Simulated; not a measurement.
# A YN/CaO heterostructure: alignment and tunnelling, part 5 of 6

Wanted: offsets, T(E) and decay with thickness for YN/CaO. The lead is YN rock salt(001) and the layer set into it CaO rock salt(001), on a common net of side 3.415 Å (-1.6 % and +0.0 % against typed lattice constants near PBE's). Layer spacings come from each crystal relaxed along the normal on that net, and the joins take the mean spacing. The first steps treat the bulk crystals alone. r2SCAN has lattice constants of its own, so the true strain differs.

r2SCAN DFT, plane waves, PAW files (the session's first sound run).

So far. Step 9 (T(E) of the stack, stack YN 8 / CaO 5, barrier …): At the listed wavevectors the lead's channels close after -0.30 eV and open again at +0.20 eV (grid energies). At +0.40 eV, 0.2 eV over the upper of these grid energies, the mean transmission is 4.2e-4, and at -0.50 eV it is 3.6e-4. In the worse lead the potential repeats within 2.2 meV, which the program lets pass. Step 11 (Band offsets): The valence offset is -1.99 eV.

## Step 13: Relaxation

This step: r2SCAN DFT, plane waves, PAW files.

The stack is relaxed at a fixed cell, since the spacings at the joins were only estimated. The total length stays as laid. The atoms in the middle of the lead are held.

input.yaml

```yaml
crystal:
  lattice:
    - [3.415, 0.0, 0.0]
    - [0.0, 3.415, 0.0]
    - [1.7075, 1.7075, 31.6647336959]
  atoms:
    - { symbol: "N", position: [0.0, 0.0, 0.0] }
    - { symbol: "Y", position: [0.5, 0.5, 0.0] }
    - { symbol: "N", position: [0.4610704035, 0.4610704035, 0.0778591931] }
    - { symbol: "Y", position: [-0.0389295965, -0.0389295965, 0.0778591931] }
    - { symbol: "N", position: [-0.0778591931, -0.0778591931, 0.1557183861] }
    - { symbol: "Y", position: [0.4221408069, 0.4221408069, 0.1557183861] }
    - { symbol: "N", position: [0.3832112104, 0.3832112104, 0.2335775792] }
    - { symbol: "Y", position: [-0.1167887896, -0.1167887896, 0.2335775792] }
    - { symbol: "N", position: [-0.1557183861, -0.1557183861, 0.3114367723] }
    - { symbol: "Y", position: [0.3442816139, 0.3442816139, 0.3114367723] }
    - { symbol: "N", position: [0.3053520173, 0.3053520173, 0.3892959653] }
    - { symbol: "Y", position: [-0.1946479827, -0.1946479827, 0.3892959653] }
    - { symbol: "N", position: [-0.2335775792, -0.2335775792, 0.4671551584] }
    - { symbol: "Y", position: [0.2664224208, 0.2664224208, 0.4671551584] }
    - { symbol: "N", position: [0.2274928243, 0.2274928243, 0.5450143515] }
    - { symbol: "Y", position: [-0.2725071757, -0.2725071757, 0.5450143515] }
    - { symbol: O, position: [-0.3108282968, -0.3108282968, 0.6216565935] }
    - { symbol: Ca, position: [0.1891717032, 0.1891717032, 0.6216565935] }
    - { symbol: O, position: [0.1514590577, 0.1514590577, 0.6970818846] }
    - { symbol: Ca, position: [-0.3485409423, -0.3485409423, 0.6970818846] }
    - { symbol: O, position: [-0.3862535879, -0.3862535879, 0.7725071757] }
    - { symbol: Ca, position: [0.1137464121, 0.1137464121, 0.7725071757] }
    - { symbol: O, position: [0.0760337666, 0.0760337666, 0.8479324668] }
    - { symbol: Ca, position: [-0.4239662334, -0.4239662334, 0.8479324668] }
    - { symbol: O, position: [-0.461678879, -0.461678879, 0.9233577579] }
    - { symbol: Ca, position: [0.038321121, 0.038321121, 0.9233577579] }
kpoints:
  mp_grid: { grid: [8, 8, 1] }
scf:
  occupations: { method: fixed }
  max_iter: 120
hamiltonian:
  xc: r2scan
relax:
  f_tol: 0.03
  max_steps: 40
  constraints: [{ sites: [2, 3, 4, 5, 6, 7, 8, 9, 10, 11, 12, 13] }]
output:
  forces: true
```

The run is started by

```
dft run input.yaml --threads 4 --pin off --max-ram 10240MiB --backend cpu --events-out ev --progress --plain --runs-dir out
```

Numbers of over 12 decimals in the logs are rounded to 6 here.

What it wrote:

```text
[...]
Crystal: 26 atoms, lattice volume = 369.281 Å³
Basis set: ecut = 500 eV, 9375 PW (Γ), exchange–correlation on 100×100×960 points (64 copies of the dense FFT grid, shifted against one another)
Bands: 130, of which v1, the nominal top of the filled ones, is band 104 counted from 1 (103 counted from 0)
Symmetry: 4 space group operations
k-points: 21 of 64
[...]
SCF iter   1: F=—  HF=-45957.182956 eV  |F-HF|=—  |Δ(HF+E_count)|=         —  Δρ=1.09e-2  dr2=6.32e-1  dr2_τ=1.04e0  ethr=1.77e-3  ⟨swp⟩=6.5  Hψ=9052  notcnv=0  defer=496
[...]
SCF iter   6: F=-45957.996743 eV  HF=-45957.996746 eV  |F-HF|=3.25e-6  |Δ(HF+E_count)|=   4.78e-8  Δρ=5.51e-5  dr2=1.16e-5  dr2_τ=1.32e-6  ethr=1.08e-8  ⟨swp⟩=2.1  Hψ=8422  notcnv=0
SCF 1 converged in 6 iterations: F = -45957.996743 eV  dr2 = 1.16e-5
[...]
relax step   1: F+E_penalty+E_count = -45957.99674317 eV  Δ(F+E_penalty+E_count) = +0.000e0 eV  max|allowed force component| = 3.177e-1 eV/Å  Δτ_max = 0.0000 Å  (6 SCF iters, dr2 threshold 2.25e-5 eV, accepted)
[...]
SCF iter   6: F=-45957.998766 eV  HF=-45957.998766 eV  |F-HF|=3.66e-7  |Δ(HF+E_count)|=   5.93e-7  Δρ=1.61e-5  dr2=9.32e-7  dr2_τ=1.74e-7  ethr=3.03e-9  ⟨swp⟩=4.0  Hψ=7695  notcnv=0
SCF 2 converged in 6 iterations: F = -45957.998766 eV  dr2 = 9.32e-7
relax step   2: F+E_penalty+E_count = -45957.99876555 eV  Δ(F+E_penalty+E_count) = -2.022e-3 eV  max|allowed force component| = 2.810e-1 eV/Å  Δτ_max = 0.0392 Å  (6 SCF iters, dr2 threshold 6.31e-6 eV, accepted)
SCF iter   1: F=—  HF=-45958.001375 eV  |F-HF|=—  |Δ(HF+E_count)|=         —  Δρ=1.07e-3  dr2=6.10e-3  dr2_τ=4.95e-2  ethr=3.02e-5  ⟨swp⟩=5.7  Hψ=6995  notcnv=0  defer=503
[...]
SCF iter   5: F=-45958.009975 eV  HF=-45958.009977 eV  |F-HF|=1.59e-6  |Δ(HF+E_count)|=   2.81e-6  Δρ=2.42e-5  dr2=2.59e-6  dr2_τ=4.39e-7  ethr=2.37e-9  ⟨swp⟩=4.0  Hψ=7888  notcnv=0
SCF 3 converged in 5 iterations: F = -45958.009975 eV  dr2 = 2.59e-6
relax step   3: F+E_penalty+E_count = -45958.00997538 eV  Δ(F+E_penalty+E_count) = -1.121e-2 eV  max|allowed force component| = 3.218e-2 eV/Å  Δτ_max = 0.0158 Å  (5 SCF iters, dr2 threshold 4.93e-6 eV, accepted)
SCF iter   1: F=—  HF=-45958.010207 eV  |F-HF|=—  |Δ(HF+E_count)|=         —  Δρ=3.33e-4  dr2=5.38e-4  dr2_τ=5.43e-3  ethr=3.23e-6  ⟨swp⟩=4.2  Hψ=4739  notcnv=0  defer=503
[...]
SCF iter   6: F=-45958.010231 eV  HF=-45958.010231 eV  |F-HF|=3.28e-9  |Δ(HF+E_count)|=   2.43e-8  Δρ=2.37e-6  dr2=1.72e-8  dr2_τ=2.29e-9  ethr=4.81e-11  ⟨swp⟩=4.0  Hψ=7778  notcnv=0
SCF 4 converged in 6 iterations: F = -45958.010231 eV  dr2 = 1.72e-8
relax step   4: F+E_penalty+E_count = -45958.01023109 eV  Δ(F+E_penalty+E_count) = -2.557e-4 eV  max|allowed force component| = 1.511e-2 eV/Å  Δτ_max = 0.0043 Å  (6 SCF iters, accepted)
[...]
SCF iter   2: F=-45958.010231 eV  HF=-45958.010231 eV  |F-HF|=1.19e-9  |Δ(HF+E_count)|=   1.82e-9  Δρ=1.18e-6  dr2=4.04e-9  dr2_τ=7.30e-10  ethr=8.29e-12  ⟨swp⟩=3.0  Hψ=5989  notcnv=0
SCF 5 converged in 2 iterations: F = -45958.010231 eV  dr2 = 4.04e-9
SCF converged after 2 iterations
Free energy (F): -45958.010231 eV
[...]
Internal energy: -45958.010231 eV  (E = F + TS)
E sigma→0 (E₀):  -45958.010231 eV
Fermi energy:    11.118352 eV
[...]
--- Forces (eV/Å), atoms counted from 1 ---
  atom   1  N      0.00005227     0.00005227     0.00405384
  atom   2  Y      0.00010310     0.00010310    -0.01512470
  atom   3  N     -0.00005450    -0.00005450    -0.07391269
  atom   4  Y     -0.00006134    -0.00006134     0.07358909
  atom   5  N     -0.00001606    -0.00001606     0.01694774
  atom   6  Y      0.00000297     0.00000297     0.00797470
  atom   7  N     -0.00000849    -0.00000849    -0.00147886
  atom   8  Y     -0.00000062    -0.00000062     0.00187626
  atom   9  N      0.00000849     0.00000849     0.00147886
  atom  10  Y      0.00000062     0.00000062    -0.00187626
  atom  11  N      0.00001606     0.00001606    -0.01694774
  atom  12  Y     -0.00000297    -0.00000297    -0.00797470
  atom  13  N      0.00005450     0.00005450     0.07391269
  atom  14  Y      0.00006134     0.00006134    -0.07358909
  atom  15  N     -0.00005227    -0.00005227    -0.00405384
  atom  16  Y     -0.00010310    -0.00010310     0.01512470
  atom  17  O      0.00002869     0.00002869    -0.00346216
  atom  18  Ca     0.00004164     0.00004164    -0.01044929
  atom  19  O      0.00000295     0.00000295     0.00518086
  atom  20  Ca    -0.00000273    -0.00000273     0.00266706
  atom  21  O      0.00000000     0.00000000     0.00000000
  atom  22  Ca    -0.00000000    -0.00000000     0.00000000
  atom  23  O     -0.00000295    -0.00000295    -0.00518086
  atom  24  Ca     0.00000273     0.00000273    -0.00266706
  atom  25  O     -0.00002869    -0.00002869     0.00346216
  atom  26  Ca    -0.00004164    -0.00004164     0.01044929
  max |Σ_I F_I| component: 5.20e-18 eV/Å
--- Relaxed structure (4 steps of the walk, 4 accepted, 0 SCFs on fresh bases) ---
  F+E_penalty+E_count = -45958.01023109 eV   max|allowed force component| = 1.511e-2 eV/Å
  atoms:
    - { symbol: N, position: [-0.000515927, -0.000515927, 0.00101757] }
    - { symbol: Y, position: [0.499759, 0.499759, 0.000468921] }
    - { symbol: N, position: [0.461070, 0.461070, 0.077859] }
    - { symbol: Y, position: [-0.038930, -0.038930, 0.077859] }
    - { symbol: N, position: [-0.077859, -0.077859, 0.155718] }
    - { symbol: Y, position: [0.422141, 0.422141, 0.155718] }
    - { symbol: N, position: [0.383211, 0.383211, 0.233578] }
    - { symbol: Y, position: [-0.116789, -0.116789, 0.233578] }
    - { symbol: N, position: [-0.155718, -0.155718, 0.311437] }
    - { symbol: Y, position: [0.344282, 0.344282, 0.311437] }
    - { symbol: N, position: [0.305352, 0.305352, 0.389296] }
    - { symbol: Y, position: [-0.194648, -0.194648, 0.389296] }
    - { symbol: N, position: [-0.233578, -0.233578, 0.467155] }
    - { symbol: Y, position: [0.266422, 0.266422, 0.467155] }
    - { symbol: N, position: [0.228009, 0.228009, 0.543997] }
    - { symbol: Y, position: [-0.272266, -0.272266, 0.544545] }
    - { symbol: O, position: [-0.310597, -0.310597, 0.621195] }
    - { symbol: Ca, position: [0.189092, 0.189092, 0.621817] }
    - { symbol: O, position: [0.151354, 0.151354, 0.697294] }
    - { symbol: Ca, position: [-0.348567, -0.348567, 0.697135] }
    - { symbol: O, position: [-0.386254, -0.386254, 0.772507] }
    - { symbol: Ca, position: [0.113746, 0.113746, 0.772507] }
    - { symbol: O, position: [0.076139, 0.076139, 0.847720] }
    - { symbol: Ca, position: [-0.423941, -0.423941, 0.847880] }
    - { symbol: O, position: [-0.461910, -0.461910, 0.923820] }
    - { symbol: Ca, position: [0.038401, 0.038401, 0.923198] }
```

It took 1.8 min on 4 threads of Arm Neoverse V2, shared host; peak memory 2.7 GiB; 7.1 min of CPU time.

Step by step:

```
step  energy less that of the first step (eV)  largest force component (eV/Å)
   1                                   0.0000                          0.3177
   2                                  -0.0020                          0.2810
   3                                  -0.0132                          0.0322
   4                                  -0.0135                          0.0151
```

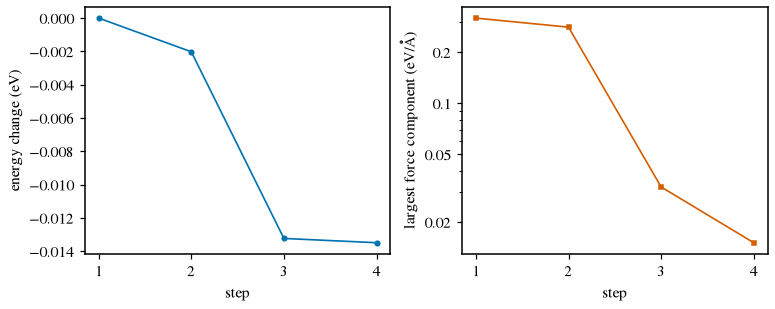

Energy and largest force along the relaxation.

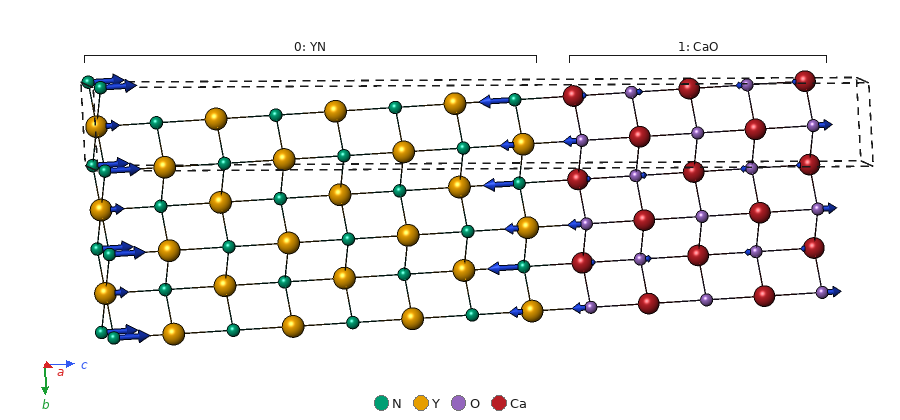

Displacements in the relaxation, exaggerated; the longest in the cell stands for 0.03 Å. 1×3×1 cells are drawn. Some periodic images of atoms are drawn too.

The atoms that moved most (Å):

```
atom     dx     dy      dz  length
 N15  0.000  0.000  -0.032   0.032
  N1  0.000  0.000   0.032   0.032
 Y16  0.000  0.000  -0.015   0.015
  Y2  0.000  0.000   0.015   0.015
 O25  0.000  0.000   0.015   0.015
 O17  0.000  0.000  -0.015   0.015
 O19  0.000  0.000   0.007   0.007
 O23  0.000  0.000  -0.007   0.007
```

The relaxed structure:

```xyz
26
Lattice="3.4150 0.0000 0.0000 0.0000 3.4150 0.0000 1.7075 1.7075 31.6647" Properties=species:S:1:pos:R:3 pbc="T T T"
N     0.0000    0.0000    0.0322
Y     1.7075    1.7075    0.0148
N     1.7075    1.7075    2.4654
Y     0.0000    0.0000    2.4654
N     0.0000    0.0000    4.9308
Y     1.7075    1.7075    4.9308
N     1.7075    1.7075    7.3962
Y     0.0000    0.0000    7.3962
N     0.0000    0.0000    9.8616
Y     1.7075    1.7075    9.8616
N     1.7075    1.7075   12.3270
Y     0.0000    0.0000   12.3270
N     0.0000    0.0000   14.7923
Y     1.7075    1.7075   14.7923
N     1.7075    1.7075   17.2255
Y     0.0000    0.0000   17.2429
O     0.0000    0.0000   19.6700
Ca    1.7075    1.7075   19.6897
O     1.7075    1.7075   22.0796
Ca    0.0000    0.0000   22.0746
O     0.0000    0.0000   24.4612
Ca    1.7075    1.7075   24.4612
O     1.7075    1.7075   26.8428
Ca    0.0000    0.0000   26.8479
O     0.0000    0.0000   29.2525
Ca    1.7075    1.7075   29.2328
```

This step gave:

* free energy: -45958.0102 eV
* Fermi energy: 11.12 eV

The largest force component on a free atom ends at 0.015 eV/Å.

## Step 14: T(E) with relaxed joins, stack YN 8 / CaO 5, barrier thickness 11.98 Å

This step: r2SCAN DFT, plane waves, PAW files; ballistic transmission by layer matching, the first crystal as both leads.

T(E) again on the relaxed positions.

input.yaml

```yaml
crystal:
  lattice:
    - [3.415, 0.0, 0.0]
    - [0.0, 3.415, 0.0]
    - [1.7075, 1.7075, 31.6647336959]
  atoms:
    - { symbol: "N", position: [-0.0005159275, -0.0005159275, 0.0010175717] }
    - { symbol: "Y", position: [0.4997586447, 0.4997586447, 0.0004689212] }
    - { symbol: "N", position: [0.4610704035, 0.4610704035, 0.0778591931] }
    - { symbol: "Y", position: [-0.0389295965, -0.0389295965, 0.0778591931] }
    - { symbol: "N", position: [-0.0778591931, -0.0778591931, 0.1557183861] }
    - { symbol: "Y", position: [0.4221408069, 0.4221408069, 0.1557183861] }
    - { symbol: "N", position: [0.3832112104, 0.3832112104, 0.2335775792] }
    - { symbol: "Y", position: [-0.1167887896, -0.1167887896, 0.2335775792] }
    - { symbol: "N", position: [-0.1557183861, -0.1557183861, 0.3114367723] }
    - { symbol: "Y", position: [0.3442816139, 0.3442816139, 0.3114367723] }
    - { symbol: "N", position: [0.3053520173, 0.3053520173, 0.3892959653] }
    - { symbol: "Y", position: [-0.1946479827, -0.1946479827, 0.3892959653] }
    - { symbol: "N", position: [-0.2335775792, -0.2335775792, 0.4671551584] }
    - { symbol: "Y", position: [0.2664224208, 0.2664224208, 0.4671551584] }
    - { symbol: "N", position: [0.2280087518, 0.2280087518, 0.5439967798] }
    - { symbol: "Y", position: [-0.2722658204, -0.2722658204, 0.5445454303] }
    - { symbol: O, position: [-0.3105968871, -0.3105968871, 0.6211945309] }
    - { symbol: Ca, position: [0.1890919059, 0.1890919059, 0.6218165613] }
    - { symbol: O, position: [0.1513535347, 0.1513535347, 0.6972944992] }
    - { symbol: Ca, position: [-0.3485666433, -0.3485666433, 0.6971345596] }
    - { symbol: O, position: [-0.3862535879, -0.3862535879, 0.7725071757] }
    - { symbol: Ca, position: [0.1137464121, 0.1137464121, 0.7725071757] }
    - { symbol: O, position: [0.0761392896, 0.0761392896, 0.8477198522] }
    - { symbol: Ca, position: [-0.4239405325, -0.4239405325, 0.8478797919] }
    - { symbol: O, position: [-0.4619102886, -0.4619102886, 0.9238198206] }
    - { symbol: Ca, position: [0.0384009183, 0.0384009183, 0.9231977902] }
kpoints:
  mp_grid: { grid: [8, 8, 1] }
scf:
  occupations: { method: fermi_dirac, width: 0.02585 }
  max_iter: 120
hamiltonian:
  xc: r2scan
output:
  eigenvalues: true
  dos: null
  transmission:
    leads: [[6, 8]]
    kpoints: [[0.0, 0.0], [0.5, 0.5]]
    e_range: [-1.75, 2.25]
    de: 0.05
  write_potential: true
  write_density: true
  volumetric_format: npy
checkpoint:
  write: relaxed.run
  compress: false
  write_wavefunctions: false
```

What it wrote:

```text
Warning: at least one further symmetry operation maps every atom of the structure, as the run holds it, onto an atom to within 2.02e-5 (fractional), and is not used: no operation is sought that the atoms, as the run holds them, miss by more than 2.00e-5, twice crystal.symmetry.tolerance (1.0e-5). The run uses 4 unitary operations. The run imposes no operation that its atoms and lattice do not hold. Figures that only  [...]
Warning: 8 further operations each map every atom onto an atom to within the bar at which the run's group was sought, crystal.symmetry.tolerance = 1.0e-5 (fractional) or twice it, and were not used: together with those that the run uses (4 unitary) they do not form a group (the best of them misses by 1.43e-5). An atom lies off a symmetric position by an amount comparable with the tolerance. The run imposes no operation that its atoms and lattice do not hold. Figures that only the operations left out would make equal are not made equal, and some can differ by far more than the structure misses those operations by: [rest of the remark cut]
[...]
Crystal: 26 atoms, lattice volume = 369.281 Å³
Basis set: ecut = 500 eV, 9375 PW (Γ), exchange–correlation on 100×100×960 points (64 copies of the dense FFT grid, shifted against one another)
Bands: 130, of which v1, the nominal top of the filled ones, is band 104 counted from 1 (103 counted from 0)
Symmetry: 4 space group operations
k-points: 21 of 64
[...]
SCF iter   1: F=—  HF=-45957.190950 eV  |F-HF|=—  |Δ(HF+E_count)|=         —  Δρ=1.10e-2  dr2=6.27e-1  dr2_τ=1.05e0  ethr=1.77e-3  ⟨swp⟩=11.8  Hψ=14004  notcnv=0  defer=122
[...]
SCF iter   9: F=-45958.010231 eV  HF=-45958.010231 eV  |F-HF|=1.11e-9  |Δ(HF+E_count)|=   1.56e-8  Δρ=1.91e-6  dr2=1.24e-8  dr2_τ=2.01e-9  ethr=4.81e-11  ⟨swp⟩=15.3  Hψ=11837  notcnv=0
SCF 1 converged in 9 iterations: F = -45958.010231 eV  dr2 = 1.24e-8
[...]
transmission: 12 of 96 steps passed
transmission: 20 of 96 steps passed
[...]
transmission: 96 of 96 steps passed
SCF converged after 9 iterations
Free energy (F): -45958.010231 eV
[...]
Internal energy: -45958.010231 eV  (E = F + TS)
E sigma→0 (E₀):  -45958.010231 eV
Entropy (-TS):   -0.000000 eV (-0.000 meV/atom)
Fermi energy:    11.448830 eV
[...]
--- Band table (eV; the first three rows and the last of 21) ---
  k-point 0: bands = [... 100 lower, 11.0069, 11.0069, 11.1184, 11.1184, 11.7614, 11.8997, 12.1481, 12.4987, ... 22 higher]
  k-point 1: bands = [... 100 lower, 10.4732, 10.5779, 10.6693, 10.6793, 12.5997, 12.7002, 12.8946, 13.1794, ... 22 higher]
  k-point 2: bands = [... 100 lower, 9.7742, 9.8378, 9.9097, 10.2692, 14.1017, 14.1768, 14.3298, 14.5313, ... 22 higher]
  k-point 20: bands = [... 100 lower, 10.5211, 10.5235, 10.6354, 10.6375, 11.8978, 11.9073, 12.4519, 12.4919, ... 22 higher]
--- Transmission ---
  basis      : 121 plane waves across, 48 finite elements along
  points     : 2, as listed
[...]
channels       : 0.000000e0 a spin
[...]
slowest decay  : 0.0800 /Å at (0.5000, 0.5000)
  junction   : crystal 0 to crystal 0, 8.82 to 38.01 Å
    transmission   : 0.000000e0 a spin
[...]
```

The job ended after 48 s (4 threads; peak memory 2.7 GiB; 3.2 min of CPU time).

Numbers from this step:

```yaml
fermi_energy: 11.45 eV
potential_step_in_the_lower_lead: 4.2 meV
```

One spin. The transmission, mean over the listed wavevectors by energy, zero at the Fermi level:

```
energy (eV)  transmission, mean over the listed wavevectors
     -1.600                                         0.00452
     -1.400                                         0.00332
     -1.200                                         0.00247
     -1.000                                         0.00181
     -0.800                                         0.00108
     -0.600                                          4.5e-4
     -0.400                                          4.3e-5
     -0.200                                               0
      0.000                                               0
      0.200                                               0
      0.400                                          8.2e-4
      0.600                                         0.00209
      0.800                                         0.00430
      1.000                                         0.00858
      1.200                                          0.0176
      1.400                                          0.0387
      1.600                                           0.101
      1.800                                           0.647
      2.000                                           0.773
      2.200                                            1.32
```

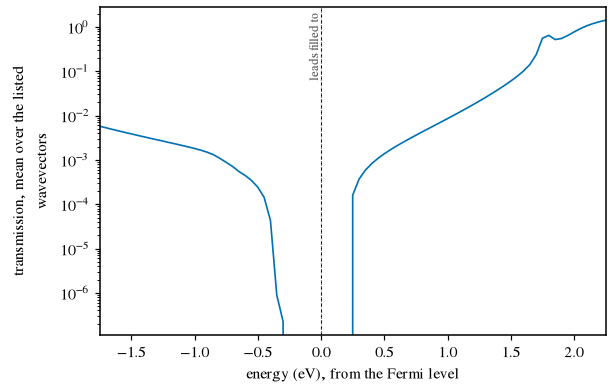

Transmission, mean over the listed wavevectors, plotted against energy.

At the listed wavevectors the lead's channels close after -0.30 eV and open again at +0.25 eV (grid energies). At +0.45 eV, 0.2 eV over the upper of these grid energies, the mean transmission is 0.0011, and at -0.50 eV it is 2.4e-4. In the worse lead the potential repeats within 4.2 meV, which the program lets pass.

## Step 15: Band offsets on the relaxed joins

This step: Band offsets by the line-up of averaged potentials, r2SCAN DFT, plane waves, PAW files.

The spacings at the joins set the interface dipole, so the alignment is repeated on the relaxed stack.

align.yaml

```yaml
offset:
  left: { bulk: { run: YN.run }, window: [6.761, 11.691], period: 2.4654 }
  right: { bulk: { run: CaO.run }, window: [23.081, 27.074], period: 2.3883 }
  interface: { run: relaxed.run, axis: 3 }
```

The run is started by

```
dft align-bands align.yaml -- --threads 4 --pin off
```

What it wrote:

```text
valence offset -2.283 eV, conduction offset +1.379 eV (right less left)
[...]
line-up +1.4515 eV
  of the cell's run: the potential's macroscopic average varies by 0.0366 eV from 23.081 to 27.074 Å, more than 0.03 eV: the crystal is too thin there to have an interior, or the window reaches out of it, or the period is not the layers'
```

Run time: 0.07 s. Hardware: 4 threads.

Numbers from this step:

```
valence-band offset                            : -2.283 eV
conduction-band offset                         : 1.379 eV
line-up of the mean potentials                 : 1.451 eV
climb of the potential across the left window  : -0.001139 eV
climb of the potential across the right window : -0.006162 eV
```

The valence offset is -2.28 eV. The program warns that the averaged potential varies by up to 0.037 eV inside a window, over its limit of 0.03 eV, so these middles are not quite bulk-like. By hand: the valence edge lies +7.267 eV from the mean potential in the first crystal and +3.533 eV in the second, and the means differ by +1.451 eV across the join, so the offset is (+3.533) − (+7.267) + (+1.451) = -2.283 eV.

[end of part 5 of 6]

[Logs are printed without paths, hosts, clocks, repeated set-up lines and the standing remarks that a program may print on its own settings, such as how far it seeks lower states.]

[Hosts, paths, dates, database ids (printed as entryN), source tags and the programs' standing remarks are cut or masked in the printed files.]
